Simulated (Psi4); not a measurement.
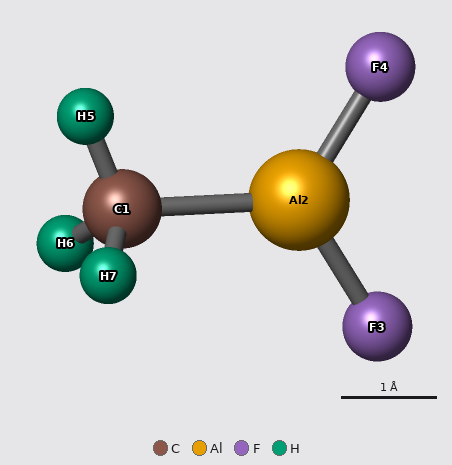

Fig. 1: The input geometry (ball-and-stick view, seen at a tilt; atoms are numbered from 1 in the order of the input). Sticks mark near contacts. Bond lengths as drawn: Al–C 1.93 Å, Al–F 1.64 Å and C–H 1.09 Å.

# Single-point calculation, with input and output: CH$_{3}$AlF$_{2}$

The run: single-point calculation of CH$_{3}$AlF$_{2}$, multiplicity 3, SMILES [CH3][Al]([F])[F]. Method and program: PBE0/cc-pVTZ-F12, UKS (Psi4 1.11).

The geometry is that of the parent species in another charge or spin state. The geometry comes from this level: PBE0-D4/def2-TZVP.

**The input (ch3alf2.inp)**
```
memory 1.6 GB

molecule m {
  0 3
  C     -0.253600     0.825900    -0.238700
  Al     0.293100    -0.956200     0.245500
  F      1.513200    -1.219500     1.315500
  F     -0.423400    -2.297600    -0.378600
  H     -1.075800     0.816000    -0.956100
  H     -0.573400     1.384500     0.645100
  H      0.581100     1.378900    -0.678200
  symmetry c1
}

set {
  basis cc-pVTZ-F12
  reference uks
  puream true
  scf_type df
  dft_radial_points 99
  dft_spherical_points 590
  maxiter 100
}

energy_value, wavefunction = energy('pbe0', return_wfn=True)
```

Launched with:
```bash
psi4 ch3alf2.inp ch3alf2.out -n 1
```

**What the program printed**
```
Psi4 1.11 release

   => Loading Basis Set <=

    Name: CC-PVTZ-F12
    Role: ORBITAL
    Keyword: BASIS

         ---------------------------------------------------------
                                   SCF
                              UKS Reference
                        1 Threads,   1525 MiB Core
         ---------------------------------------------------------

  ==> Geometry <==

    Molecular point group: c1
    Full point group: C1

    Geometry (in Angstrom), charge = 0, multiplicity = 3:

       Center              X                  Y                   Z               Mass
    ------------   -----------------  -----------------  -----------------  -----------------
         C           -0.559756670031     1.814637781628    -0.495722041782    12.000000000000
         AL          -0.013056670031     0.032537781628    -0.011522041782    26.981538530000
         F            1.207043329969    -0.230762218372     1.058477958218    18.998403162730
         F           -0.729556670031    -1.308862218372    -0.635622041782    18.998403162730
         H           -1.381956670031     1.804737781628    -1.213122041782     1.007825032230
         H           -0.879556670031     2.373237781628     0.388077958218     1.007825032230
         H            0.274943329969     2.367637781628    -0.935222041782     1.007825032230

  Running in c1 symmetry.

  Rotational constants: A =      0.21877  B =      0.18530  C =      0.10222 [cm^-1]
  Rotational constants: A =   6558.43993  B =   5555.24788  C =   3064.33476 [MHz]
  Nuclear repulsion =  156.129290440206518

  Charge       = 0
  Multiplicity = 3
  Electrons    = 40
  Nalpha       = 21
  Nbeta        = 19

  ==> Algorithm <==

  SCF Algorithm Type is DF.
  DIIS enabled.
  MOM disabled.
  Fractional occupation disabled.
  Guess Type is SAD.
  Energy threshold   = 1.00e-06
  Density threshold  = 1.00e-06
  Integral threshold = 1.00e-12

  ==> Primary Basis <==

  Basis Set: CC-PVTZ-F12
    Blend: CC-PVTZ-F12
    Number of shells: 95
    Number of basis functions: 275
    Number of Cartesian functions: 315
    Spherical Harmonics?: true
    Max angular momentum: 3

  ==> DFT Potential <==

   => LibXC <=

    Version 7.1.2

   => Composite Functional: PBE0 <=

    PBE0 Hyb-GGA Exchange-Correlation Functional

    Deriv               =              1
    GGA                 =           TRUE
    Meta                =          FALSE

    Exchange Hybrid     =           TRUE
    MP2 Hybrid          =          FALSE

   => Exchange Functionals <=

    0.7500   Perdew, Burke & Ernzerhof

   => Exact (HF) Exchange <=

    0.2500               HF

   => Correlation Functionals <=

    1.0000   Perdew, Burke & Ernzerhof

   => LibXC Density Thresholds  <==

    XC_HYB_GGA_XC_PBEH:  1.00E-15

   => Molecular Quadrature <=

    Radial Scheme          =       TREUTLER
    Pruning Scheme         =           NONE
    Nuclear Scheme         =       TREUTLER

    Blocking Scheme        =         OCTREE
    BS radius alpha        =              1
    Pruning alpha          =              1
    Radial Points          =             99
    Spherical Points       =            590
    Total Points           =         394029
    Total Blocks           =           2855
    Max Points             =            256
    Max Functions          =            248
    Weights Tolerance      =       1.00E-15

   => Loading Basis Set <=

    Name: (CC-PVTZ-F12 AUX)
    Role: JKFIT
    Keyword: DF_BASIS_SCF

  ==> Integral Setup <==

  DFHelper Memory: AOs need 0.352 GiB; user supplied 0.352 GiB.
  SCF_SUBTYPE=INCORE selected. In-core MEM_DF algorithm will be used.
  Using in-core AOs.

  ==> MemDFJK: Density-Fitted J/K Matrices <==

    J tasked:                   Yes
    K tasked:                   Yes
    wK tasked:                   No
    Memory [MiB]:               360
    Algorithm:                 Core
    Schwarz Cutoff:           1E-12
    Mask sparsity (%):       5.4850
    Fitting Condition:        1E-10

   => Auxiliary Basis Set <=

  Basis Set: (CC-PVTZ-F12 AUX)
    Blend: CC-PVQZ-JKFIT
    Number of shells: 163
    Number of basis functions: 619
    Number of Cartesian functions: 815
    Spherical Harmonics?: true
    Max angular momentum: 5

  Cached 33.3% of DFT collocation blocks in 0.728 [GiB].

  Minimum eigenvalue in the overlap matrix is 3.7964217387E-05.
  Reciprocal condition number of the overlap matrix is 3.7001380806E-06.
    Using symmetric orthogonalization.

  ==> Pre-Iterations <==

  SCF Guess: Superposition of Atomic Densities via on-the-fly atomic UHF (no occupation information).

   -------------------------
    Irrep   Nso     Nmo
   -------------------------
     A        275     275
   -------------------------
    Total     275     275
   -------------------------

  ==> Iterations <==

                           Total Energy        Delta E     RMS |[F,P]|

   @DF-UKS iter SAD:  -480.94595462393465   -4.80946e+02   0.00000e+00
   @DF-UKS iter   1:  -481.44880845549460   -5.02854e-01   3.03922e-03 ADIIS/DIIS
   @DF-UKS iter   2:  -481.25947580985576    1.89333e-01   4.18501e-03 ADIIS/DIIS
   @DF-UKS iter   3:  -481.70512815344802   -4.45652e-01   8.41066e-04 ADIIS/DIIS
   @DF-UKS iter   4:  -481.72449490477982   -1.93668e-02   1.63060e-04 ADIIS/DIIS
   @DF-UKS iter   5:  -481.72579876251694   -1.30386e-03   4.95086e-05 DIIS
   @DF-UKS iter   6:  -481.72593271984675   -1.33957e-04   1.61879e-05 DIIS
   @DF-UKS iter   7:  -481.72596393346203   -3.12136e-05   1.03165e-05 DIIS
   @DF-UKS iter   8:  -481.72596853891110   -4.60545e-06   5.77003e-06 DIIS
   @DF-UKS iter   9:  -481.72597029447184   -1.75556e-06   1.65166e-06 DIIS
   @DF-UKS iter  10:  -481.72597047589943   -1.81428e-07   3.51451e-07 DIIS
  Energy and wave function converged.

  ==> Post-Iterations <==

   Electrons on quadrature grid:
      Nalpha   =   20.9999970328 ; deviation = -2.967e-06
      Nbeta    =   19.0000006718 ; deviation = 6.718e-07
      Ntotal   =   39.9999977046 ; deviation = -2.295e-06

   @Spin Contamination Metric:   4.940275280E-03
   @S^2 Expected:                2.000000000E+00
   @S^2 Observed:                2.004940275E+00
   @S   Expected:                1.000000000E+00
   @S   Observed:                1.000000000E+00

    Orbital Energies [Eh]
    ---------------------

    Alpha Occupied:

       1A    -56.213180     2A    -24.745563     3A    -24.744638
       4A    -10.339450     5A     -4.240074     6A     -2.772345
       7A     -2.770404     8A     -2.766965     9A     -1.195750
      10A     -1.187562    11A     -0.845322    12A     -0.531822
      13A     -0.530754    14A     -0.526907    15A     -0.478623
      16A     -0.475576    17A     -0.442811    18A     -0.442424
      19A     -0.428655    20A     -0.424232    21A     -0.126302

    Alpha Virtual:

      22A     -0.064214    23A     -0.023826    24A     -0.005110
      25A     -0.002928    26A      0.018003    27A      0.021299
      28A      0.028579    29A      0.033777    30A      0.039631
      31A      0.044452    32A      0.058017    33A      0.069639
      34A      0.102357    35A      0.113552    36A      0.119644
      37A      0.141773    38A      0.151831    39A      0.163043
      40A      0.171140    41A      0.181346    42A      0.182721
      43A      0.198478    44A      0.205455    45A      0.212625
      46A      0.220343    47A      0.222480    48A      0.225561
      49A      0.259683    50A      0.275966    51A      0.284843
      52A      0.297337    53A      0.305024    54A      0.324822
      55A      0.378846    56A      0.397284    57A      0.405013
      58A      0.405578    59A      0.434869    60A      0.459214
      61A      0.465477    62A      0.513303    63A      0.521887
      64A      0.554158    65A      0.572596    66A      0.587081
      67A      0.590201    68A      0.609915    69A      0.617478
      70A      0.637108    71A      0.639505    72A      0.643847
      73A      0.675359    74A      0.689862    75A      0.703808
      76A      0.723763    77A      0.734452    78A      0.757092
      79A      0.769333    80A      0.790064    81A      0.800819
      82A      0.822782    83A      0.841917    84A      0.848911
      85A      0.852742    86A      0.863315    87A      0.871834
      88A      0.892604    89A      0.909758    90A      0.918305
      91A      0.934462    92A      0.951699    93A      0.975135
      94A      1.006316    95A      1.097184    96A      1.098409
      97A      1.211733    98A      1.238824    99A      1.275532
     100A      1.312715   101A      1.336774   102A      1.340347
     103A      1.364056   104A      1.384825   105A      1.393825
     106A      1.437409   107A      1.456477   108A      1.457734
     109A      1.464102   110A      1.558740   111A      1.561630
     112A      1.590497   113A      1.606351   114A      1.637411
     115A      1.639712   116A      1.662659   117A      1.669051
     118A      1.672626   119A      1.689832   120A      1.709786
     121A      1.756610   122A      1.770467   123A      1.773726
     124A      1.792386   125A      1.810306   126A      1.835249
     127A      1.854203   128A      1.863666   129A      1.914544
     130A      1.922422   131A      1.926370   132A      1.978724
     133A      2.033092   134A      2.047998   135A      2.051022
     136A      2.056570   137A      2.109744   138A      2.151121
     139A      2.175431   140A      2.187925   141A      2.212542
     142A      2.220852   143A      2.243001   144A      2.257839
     145A      2.286644   146A      2.325418   147A      2.390611
     148A      2.440025   149A      2.456991   150A      2.543121
     151A      2.574344   152A      2.586869   153A      2.634569
     154A      2.789706   155A      2.790441   156A      2.827127
     157A      2.968702   158A      2.993587   159A      3.110909
     160A      3.127203   161A      3.136791   162A      3.144667
     163A      3.149727   164A      3.151176   165A      3.173411
     166A      3.185755   167A      3.198994   168A      3.210341
     169A      3.221594   170A      3.227533   171A      3.270083
     172A      3.282940   173A      3.356643   174A      3.397821
     175A      3.418256   176A      3.439011   177A      3.471256
     178A      3.541514   179A      3.642405   180A      3.678274
     181A      3.927274   182A      4.029219   183A      4.083462
     184A      4.090125   185A      4.160650   186A      4.225176
     187A      4.285105   188A      4.357850   189A      4.441115
     190A      4.464714   191A      4.493072   192A      4.505346
     193A      4.511877   194A      4.514500   195A      4.546849
     196A      4.574196   197A      4.627267   198A      4.669147
     199A      4.701803   200A      4.741920   201A      4.781535
     202A      4.964769   203A      5.478226   204A      5.503306
     205A      5.541373   206A      5.545816   207A      5.569020
     208A      5.635966   209A      5.638183   210A      5.676092
     211A      5.686152   212A      5.746021   213A      5.777030
     214A      6.347123   215A      6.596848   216A      6.621531
     217A      6.668494   218A      6.673237   219A      6.693212
     220A      7.036516   221A      7.168991   222A      7.716038
     223A      7.791423   224A      7.846805   225A      8.117178
     226A      8.194808   227A      8.401500   228A      8.793336
     229A      8.916673   230A      8.928306   231A     10.732135
     232A     10.752820   233A     10.758821   234A     10.760869
     235A     10.761256   236A     10.802505   237A     10.834190
     238A     10.849961   239A     10.975067   240A     10.987866
     241A     10.997003   242A     11.004259   243A     11.025685
     244A     11.068331   245A     11.243372   246A     11.247353
     247A     11.278762   248A     11.328404   249A     12.033521
     250A     12.242308   251A     12.344581   252A     12.944499
     253A     12.991700   254A     13.024168   255A     13.026274
     256A     13.052837   257A     13.067533   258A     13.152247
     259A     13.167651   260A     13.298460   261A     13.333126
     262A     13.359997   263A     13.389748   264A     20.518046
     265A     20.658292   266A     20.675717   267A     21.591947
     268A     45.582107   269A     45.590786   270A     45.613757
     271A     45.626807   272A     46.184912   273A     46.190255
     274A     52.911773   275A     52.953696

    Beta Occupied:

       1A    -56.210915     2A    -24.741845     3A    -24.740779
       4A    -10.323523     5A     -4.235735     6A     -2.766908
       7A     -2.766335     8A     -2.764721     9A     -1.185737
      10A     -1.177547    11A     -0.796677    12A     -0.516518
      13A     -0.512113    14A     -0.496381    15A     -0.456408
      16A     -0.441029    17A     -0.438739    18A     -0.426838
      19A     -0.417045

    Beta Virtual:

      20A     -0.297858    21A     -0.041251    22A     -0.014626
      23A      0.007072    24A      0.011368    25A      0.019557
      26A      0.040080    27A      0.043498    28A      0.049308
      29A      0.049801    30A      0.052313    31A      0.061460
      32A      0.073931    33A      0.083211    34A      0.122309
      35A      0.136034    36A      0.140272    37A      0.156759
      38A      0.168048    39A      0.182621    40A      0.192793
      41A      0.197750    42A      0.199720    43A      0.212697
      44A      0.220908    45A      0.233846    46A      0.236401
      47A      0.241922    48A      0.245498    49A      0.282108
      50A      0.295020    51A      0.302027    52A      0.314159
      53A      0.320278    54A      0.336282    55A      0.396227
      56A      0.411868    57A      0.417764    58A      0.423841
      59A      0.444126    60A      0.471076    61A      0.487037
      62A      0.530035    63A      0.553341    64A      0.570366
      65A      0.588996    66A      0.604235    67A      0.612921
      68A      0.632602    69A      0.633107    70A      0.646133
      71A      0.658518    72A      0.664475    73A      0.689486
      74A      0.708394    75A      0.726846    76A      0.739415
      77A      0.746236    78A      0.766971    79A      0.788133
      80A      0.800049    81A      0.812526    82A      0.830740
      83A      0.852419    84A      0.860697    85A      0.866417
      86A      0.870797    87A      0.879848    88A      0.907264
      89A      0.919757    90A      0.939443    91A      0.954548
      92A      0.970507    93A      0.986897    94A      1.023797
      95A      1.106817    96A      1.113050    97A      1.225785
      98A      1.243264    99A      1.283117   100A      1.322232
     101A      1.349729   102A      1.359891   103A      1.384433
     104A      1.398051   105A      1.415163   106A      1.445633
     107A      1.467482   108A      1.474720   109A      1.479881
     110A      1.569928   111A      1.578461   112A      1.601693
     113A      1.619140   114A      1.646224   115A      1.660140
     116A      1.671251   117A      1.678773   118A      1.684192
     119A      1.703002   120A      1.722275   121A      1.769440
     122A      1.781896   123A      1.795375   124A      1.805240
     125A      1.823850   126A      1.846900   127A      1.872628
     128A      1.880033   129A      1.931594   130A      1.941410
     131A      1.946518   132A      2.002506   133A      2.050963
     134A      2.061448   135A      2.066758   136A      2.074637
     137A      2.116815   138A      2.166164   139A      2.188338
     140A      2.197152   141A      2.227250   142A      2.230990
     143A      2.257536   144A      2.267262   145A      2.302368
     146A      2.336059   147A      2.402822   148A      2.454174
     149A      2.476350   150A      2.569936   151A      2.588187
     152A      2.606056   153A      2.647340   154A      2.806823
     155A      2.819671   156A      2.843127   157A      2.974701
     158A      3.017282   159A      3.118820   160A      3.131311
     161A      3.147505   162A      3.152258   163A      3.154394
     164A      3.159047   165A      3.180432   166A      3.200120
     167A      3.205121   168A      3.220683   169A      3.235566
     170A      3.243921   171A      3.283873   172A      3.291440
     173A      3.364232   174A      3.406111   175A      3.427620
     176A      3.454095   177A      3.488577   178A      3.545972
     179A      3.649244   180A      3.685459   181A      3.937510
     182A      4.038708   183A      4.090637   184A      4.094532
     185A      4.164232   186A      4.228381   187A      4.296894
     188A      4.391784   189A      4.449098   190A      4.472667
     191A      4.511176   192A      4.521746   193A      4.530767
     194A      4.537580   195A      4.568805   196A      4.632248
     197A      4.639654   198A      4.678521   199A      4.717481
     200A      4.754440   201A      4.810425   202A      4.992618
     203A      5.487861   204A      5.512881   205A      5.549037
     206A      5.551978   207A      5.577240   208A      5.643203
     209A      5.668367   210A      5.679393   211A      5.693123
     212A      5.758465   213A      5.799399   214A      6.366245
     215A      6.604078   216A      6.630885   217A      6.671837
     218A      6.683224   219A      6.701240   220A      7.044281
     221A      7.172007   222A      7.769611   223A      7.833157
     224A      7.883043   225A      8.133771   226A      8.217159
     227A      8.423830   228A      8.805714   229A      8.925307
     230A      8.936017   231A     10.733493   232A     10.757120
     233A     10.760958   234A     10.765131   235A     10.768679
     236A     10.809871   237A     10.840929   238A     10.854887
     239A     10.982915   240A     10.994971   241A     11.005894
     242A     11.010500   243A     11.034945   244A     11.076363
     245A     11.245893   246A     11.250401   247A     11.284368
     248A     11.337154   249A     12.042290   250A     12.253901
     251A     12.348373   252A     12.949307   253A     12.994710
     254A     13.027147   255A     13.029698   256A     13.058648
     257A     13.073500   258A     13.159853   259A     13.176518
     260A     13.311500   261A     13.342912   262A     13.371865
     263A     13.400856   264A     20.568061   265A     20.670382
     266A     20.688231   267A     21.610866   268A     45.583787
     269A     45.592451   270A     45.618092   271A     45.632099
     272A     46.193745   273A     46.198254   274A     52.915631
     275A     52.957600

    Final Occupation by Irrep:
              A
    DOCC [    19 ]
    SOCC [     2 ]
    NA   [    21 ]
    NB   [    19 ]

  @DF-UKS Final Energy:  -481.72597047589943

   => Energetics <=

    Nuclear Repulsion Energy =            156.1292904402065176
    One-Electron Energy =                -979.3968074176602840
    Two-Electron Energy =                 376.2308684339974434
    DFT Exchange-Correlation Energy =     -34.6893219324431357
    Empirical Dispersion Energy =           0.0000000000000000
    VV10 Nonlocal Energy =                  0.0000000000000000
    Total Energy =                       -481.7259704758994303

  UHF NO Occupations:
  HONO-2 :   19  A 1.9991926
  HONO-1 :   20  A 1.0000000
  HONO-0 :   21  A 1.0000000
  LUNO+0 :   22  A 0.0008074
  LUNO+1 :   23  A 0.0007293
  LUNO+2 :   24  A 0.0003073
  LUNO+3 :   25  A 0.0002836

Computation Completed

Properties will be evaluated at   0.000000,   0.000000,   0.000000 [a0]

Properties computed using the SCF density matrix

 Multipole Moments:

 ------------------------------------------------------------------------------------
     Multipole            Electronic (a.u.)      Nuclear  (a.u.)        Total (a.u.)
 ------------------------------------------------------------------------------------

 L = 1.  Multiply by 2.5417464519 to convert [e a0] to [Debye]
 Dipole X            :          1.7325919           -2.3006788           -0.5680869
 Dipole Y            :         -5.6733931            7.5585478            1.8851548
 Dipole Z            :          1.5338732           -2.0384129           -0.5045398
 Magnitude           :                                                    2.0325087

 ------------------------------------------------------------------------------------

	total time  =        100 seconds =       1.67 minutes

    Psi4 run time: 0:01:40.15
```

**Results in brief**

```csv
quantity,value
outcome,converged
total energy,−481.725970 hartree
basis functions,275
⟨S²⟩,2.005
dipole moment,5.17 D
hardware,"1 thread of Intel Xeon @ 2.50GHz (Skylake/Cascade Lake), 16 GiB of memory available, shared host"
wall time,1.7 min
peak memory,1.4 GiB
```
